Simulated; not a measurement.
# EuCl2: the cost of one run

Computed with an electronic-structure code (DFT PBE+U+D3(BJ), scalar-relativistic, plane waves, PAW, unless a step's input says otherwise).

## 1. The structure to begin with

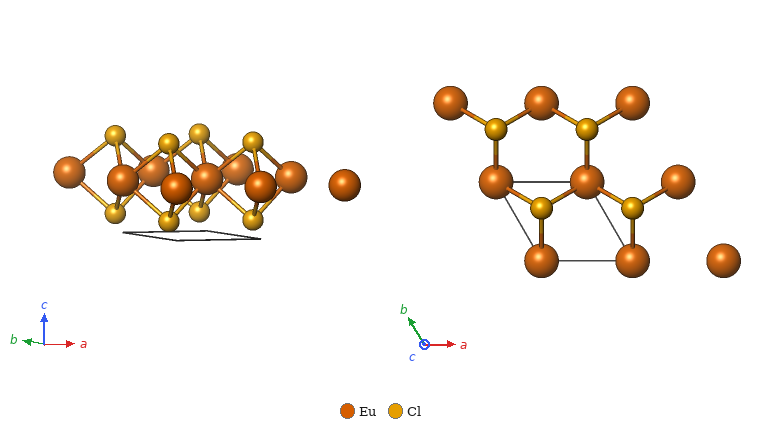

The starting structure, seen from the side (left, normal up) and from above (right) (europium orange, chlorine amber; 2×2 surface cells, with atoms on the cell's edges repeated; the outline under the slab is one cell, and the vacuum is left out).

Structure file:

```
CELL_PARAMETERS angstrom
3.85394 0.00000 0.00000
-1.92697 3.33761 0.00000
0.00000 0.00000 32.00000
ATOMIC_POSITIONS crystal
Eu 0.00000 0.00000 0.50000
Cl 0.33333 0.66667 0.55539
Cl 0.33333 0.66667 0.44461
```

## 2. A first look at the start

Along c the cell is not periodic, so the sheet has no images above or below.

input.yaml

```yaml
crystal:
  lattice:
    - [3.85393536, 0.0, 0.0]
    - [-1.92696768, 3.3376059263, 0.0]
    - [0.0, 0.0, 32.0]
  atoms:
    - { symbol: Eu, position: [0.0, 0.0, 0.5], spin: 7.0 }
    - { symbol: Cl, position: [0.3333333333, 0.6666666667, 0.5553916311] }
    - { symbol: Cl, position: [0.3333333333, 0.6666666667, 0.4446083689] }
  periodic: [true, true, false]
basis:
  ecutwfc: 420
kpoints:
  mp_grid: { grid: [6, 6, 1] }
hamiltonian:
  xc: pbe
  dispersion: d3bj
  hubbard: { sites: [{ species: Eu, l: f, u_eff: 6.0 }] }
scf:
  occupations: { method: gaussian, width: 0.1 }
output:
  forces: true
  stress: true
  eigenvalues: true
  hubbard: { sites: [{ species: Eu, l: f }] }
  populations: true
magnetization:
  spin_polarized: true
```

Command:

```
$ dft run input.yaml --threads 4 --pin off --max-ram 10240MiB --backend cpu --events-out ev --progress --plain --runs-dir out
```

What time and memory should one allow on 4 threads of Intel Xeon 6975P-C (Granite Rapids), shared host?

About 7.1 s, with a peak of 0.83 GiB.
